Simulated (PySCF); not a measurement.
## Run report: C5H6N2O, NMR shielding calculation

C5H6N2O, SMILES CC(=O)n1cccn1, computed with GIAO PBE0/pcSseg-1 NMR shielding, non-relativistic, gas phase (PySCF 2.14.0).

The geometry comes from this level: GFN2-xTB. Figures and captions count atoms from 1; the log counts them from 0 in places.

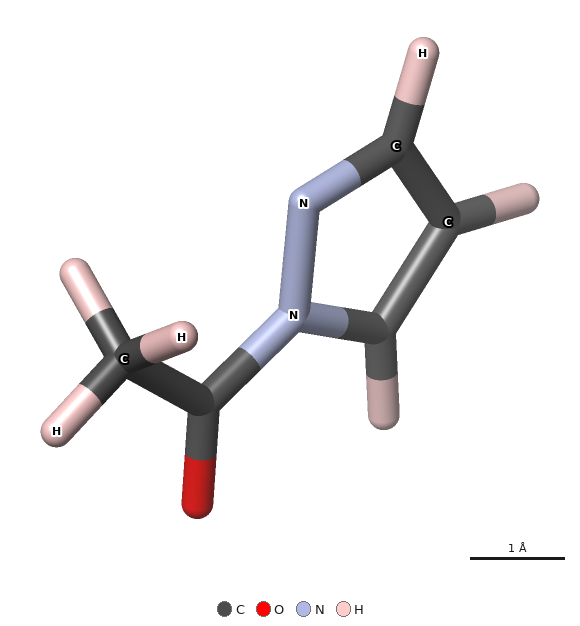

Figure 1. The structure (stick view, seen at a tilt).

Input:
```
{"job": {"kind": "nmr", "xc": "PBE0", "basis": "pcSseg-1"}, "charge": 0, "multiplicity": 1}
C     -2.202055     0.565021     0.065861
C     -1.283957    -0.616144     0.026046
O     -1.613566    -1.772864     0.021184
N      0.068987    -0.263926    -0.006782
C      1.130590    -1.125461    -0.044978
C      2.259058    -0.361018    -0.067103
C      1.788072     0.973129    -0.040870
N      0.481956     1.014669    -0.005014
H     -3.233241     0.226027     0.090855
H     -2.029126     1.187975    -0.808567
H     -1.979843     1.166520     0.944148
H      0.973438    -2.184225    -0.051421
H      3.277184    -0.688972    -0.098388
H      2.361826     1.878795    -0.047137
```

The first line tells a small driver script what to run in PySCF; the rest is the geometry in Å.

Launch command:
```bash
OMP_NUM_THREADS=1 python <driver script> task.json out
```

Output:
```
coarse grid: 12360 points
cycle   1  E = -378.1759278627  dE =  1.676e+00  |g| = 8.859e-01  |ddm| = 3.539e+00
cycle   2  E = -377.6274310105  dE =  5.485e-01  |g| = 1.915e+00  |ddm| = 2.252e+00
cycle   3  E = -378.3272040586  dE = -6.998e-01  |g| = 1.545e-01  |ddm| = 1.709e+00
cycle   4  E = -378.3312860107  dE = -4.082e-03  |g| = 9.101e-02  |ddm| = 1.983e-01
cycle   5  E = -378.3328513060  dE = -1.565e-03  |g| = 3.283e-02  |ddm| = 8.097e-02
cycle   6  E = -378.3330766460  dE = -2.253e-04  |g| = 6.954e-03  |ddm| = 2.891e-02
cycle   7  E = -378.3330871325  dE = -1.049e-05  |g| = 1.891e-03  |ddm| = 7.362e-03
cycle   8  E = -378.3330878267  dE = -6.942e-07  |g| = 6.959e-04  |ddm| = 2.271e-03
final grid: 121464 points
cycle   9  E = -378.3881419798  dE = -2.261e-05  |g| = 1.195e-02  |ddm| = 3.353e-02
cycle  10  E = -378.3880689976  dE =  7.298e-05  |g| = 2.304e-02  |ddm| = 2.532e-02
cycle  11  E = -378.3881700447  dE = -1.010e-04  |g| = 2.382e-03  |ddm| = 1.756e-02
cycle  12  E = -378.3881712337  dE = -1.189e-06  |g| = 3.791e-04  |ddm| = 1.832e-03
cycle  13  E = -378.3881712568  dE = -2.309e-08  |g| = 2.036e-04  |ddm| = 4.791e-04
cycle  14  E = -378.3881712661  dE = -9.312e-09  |g| = 4.919e-05  |ddm| = 1.851e-04
cycle  15  E = -378.3881712666  dE = -4.801e-10  |g| = 1.295e-05  |ddm| = 4.099e-05
```

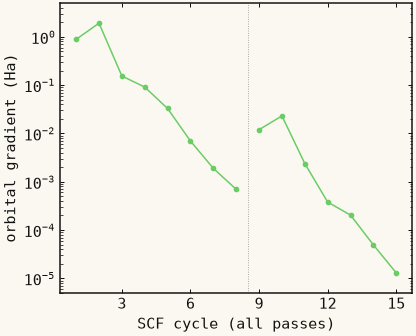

Figure 2. Convergence of the self-consistent field: orbital gradient against the SCF cycle. The dotted line marks the change from a coarse to the final integration grid. The first 8 cycles use a coarse grid, the final grid takes over at cycle 9, and the field converges after 15 cycles in all.

```
converged SCF energy = -378.3881712666

GIAO shielding tensors (ppm)
atom      isotropic    diamagn.    paramagn.     s11        s22        s33       span
  0 C      161.870     249.504     -87.634    147.324    152.356    185.929     38.605
  1 C       12.056     246.871    -234.815    -99.235     54.118     81.286    180.521
  2 O     -161.685     400.490    -562.175   -539.102   -264.913    318.959    858.061
  3 N       -5.059     334.558    -339.617    -78.229    -29.387     92.438    170.666
  4 C       52.756     249.895    -197.139    -35.030     41.457    151.840    186.870
  5 C       72.021     262.403    -190.383     -8.617     65.646    159.033    167.651
  6 C       39.485     252.261    -212.775    -50.219     38.151    130.524    180.742
  7 N      -73.132     323.435    -396.567   -323.469    -69.539    173.612    497.081
  8 H       29.626      26.842       2.784     25.467     28.234     35.176      9.709
  9 H       28.601      29.048      -0.447     24.236     28.531     33.036      8.800
 10 H       28.607      29.059      -0.451     24.249     28.536     33.037      8.789
 11 H       23.293      32.412      -9.118     19.937     23.852     26.091      6.154
 12 H       25.159      31.782      -6.623     22.931     25.717     26.829      3.898
 13 H       23.996      30.896      -6.900     21.540     24.506     25.944      4.404
```

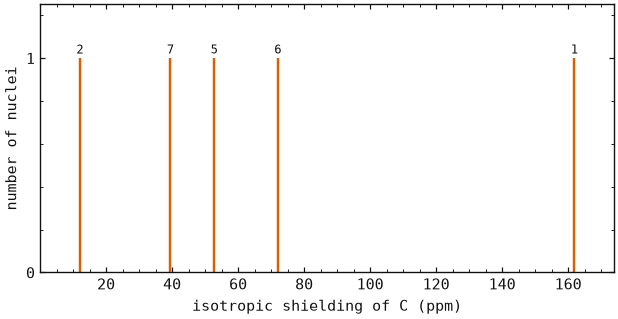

Figure 3. Isotropic shieldings of the carbon nuclei in this fixed geometry, labelled by atom number; shielding grows to the right, so chemical shift grows to the left. The least shielded is C2 (12.1 ppm), the most shielded C1 (161.9 ppm).

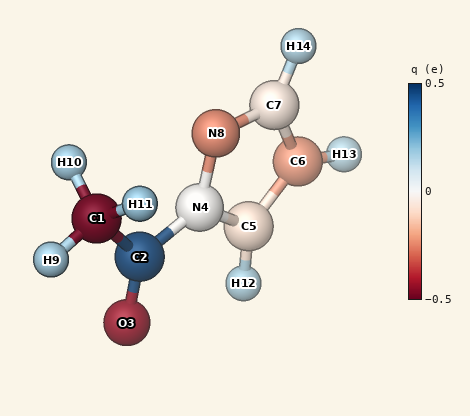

Figure 4. IAO charges, as the colour of each atom (ball-and-stick view, seen at a tilt; atoms are numbered from 1 in the order of the input). By element: C −0.48 to +0.46, O −0.43, N −0.25 to 0.00 and H +0.17 to +0.19 e.

Summary:

```csv
quantity,value
outcome,converged
total energy,−378.388171 hartree
HOMO,−7.77 eV
LUMO,−1.34 eV
dipole moment,1.82 D
"isotropic shielding, C",12.1 to 161.9 ppm
"isotropic shielding, O",−161.7 ppm
"isotropic shielding, N",−73.1 to −5.1 ppm
"isotropic shielding, H",23.3 to 29.6 ppm
hardware,"1 CPU thread, shared host"
wall time,19 s
peak memory,0.84 GiB
```

Hardware used: one thread of Arm Neoverse V2. The machine was shared with other jobs.
